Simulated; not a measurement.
# C2H3F2Ga (SMILES C=[CH][Ga]([F])[F]): what the fields show

```tsv
atom	x (Å)	y (Å)	z (Å)
C	0.3344	-0.3519	1.3428
C	-0.1312	-0.6977	0.1455
Ga	-0.2464	0.6016	-1.2635
F	-0.8244	0.3194	-2.8843
F	0.2451	2.2613	-1.0256
H	0.6615	0.6586	1.5684
H	0.4088	-1.0713	2.1546
H	-0.4478	-1.7200	-0.0380
```

Geometry: PBE0-D4/def2-TZVP.

Level of theory: RKS PBE0-D4/def2-TZVPP.

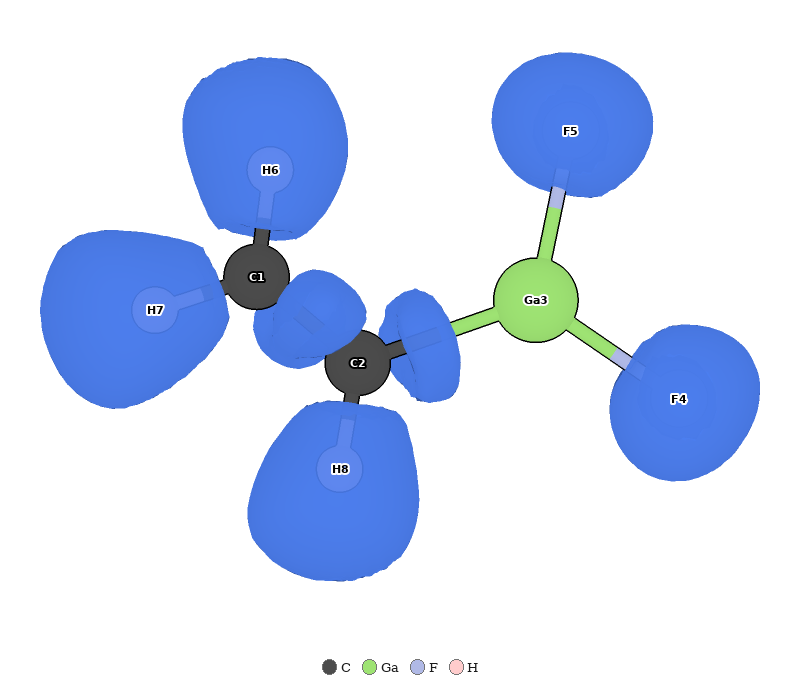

Figure 1. Isosurface of the electron localisation function at 0.75 (blue), seen at a tilt. Only the valence region is drawn (cores and ρ < 0.01 e/Å³ removed).

> What do the ELF domains correspond to?

The ELF exceeds this value in one region between bonded C–C atoms (shared pairs), three regions around hydrogen nuclei, one lobe of the valence shell of C pointing towards Ga (polar bonds) and two regions wrapped around F (the valence shell of each). Profiles from the grid: C–C (1.33 Å): the ELF peaks at about 0.90 between the atoms: a multiple bond. Ga–F (1.74 Å): the ELF peaks at about 0.80 in the valence shell of F, 0.6 Å from its nucleus, and is about 0.20 at the midpoint.

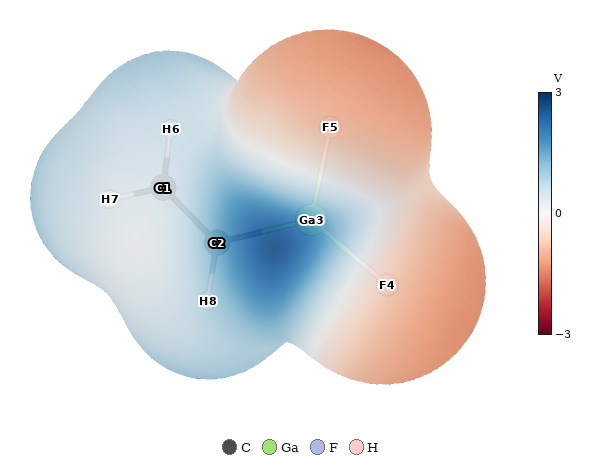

Figure 2. The molecular electrostatic potential painted on the density surface at 0.001 e/bohr³, seen at a tilt; the colour scale runs from red (negative) to blue (positive).

> Where is the surface potential most negative and most positive?

The most negative region (about −1.3 V, or −30 kcal/mol for a unit charge) lies over F4 and F5, the most positive (about +2.5 V, or +58 kcal/mol for a unit charge) over Ga3.

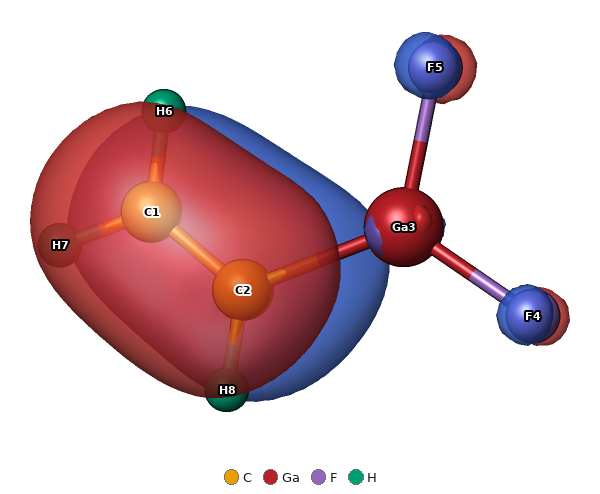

Figure 3. The HOMO at ±0.08 Å⁻³ᐟ² (blue and red are the two phases), seen at an oblique angle.

> Describe this orbital and give its energy.

By Hirshfeld shares it lies mainly on C2 (about 45 %), C1 (about 40 %) and Ga3 (about 5 %); it changes sign across the molecular plane (π type); π-bonding across C1–C2. Its energy is −8.95 eV.

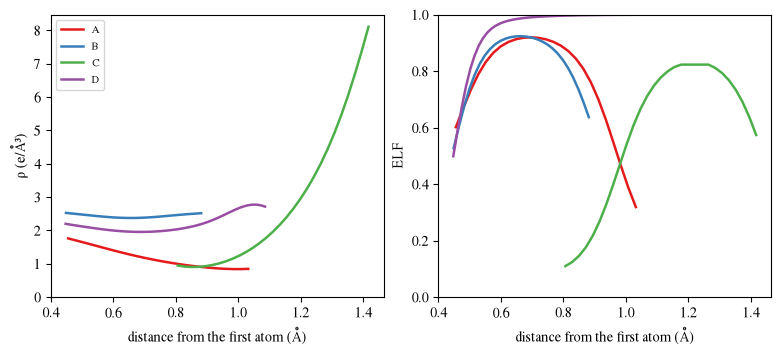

Figure 4. Total electron density and ELF along straight lines between neighbouring atoms. The curves leave out the atomic cores.

> Which curve belongs to which contact (C–C, C–Ga, C–H and Ga–F)? The first atom named is at distance zero.

Curve A: C–Ga (1.92 Å): the density is about 0.85 e/Å³ at the midpoint; the ELF peaks at about 0.90 in the valence shell of C, 0.7 Å from its nucleus, and is about 0.55 at the midpoint. Curve B: C–C (1.33 Å): the density is about 2.4 e/Å³ at the midpoint; the ELF peaks at about 0.90 between the atoms; a multiple bond. Curve C: Ga–F (1.74 Å): ρ at the midpoint is about 0.91 e/Å³; the ELF peaks at about 0.80 in the valence shell of F, 0.6 Å from its nucleus, and is about 0.20 at the midpoint. Curve D: C–H (1.09 Å): ρ is about 2.1 e/Å³ halfway; the ELF climbs to about 1 towards the hydrogen, as it does in any bond to H (an ordinary covalent bond to hydrogen).

A run of the PBE0-D4/def2-TZVPP single point behind this (8 atoms in its input) took 1.3 s (wall time) on 4 threads of Intel Xeon 6975P-C. The command was `dft run in.yaml --threads 4 --pin off --events-out ev --progress --plain --max-ram 10444MiB`. The host was shared with other jobs. The program was a development build.
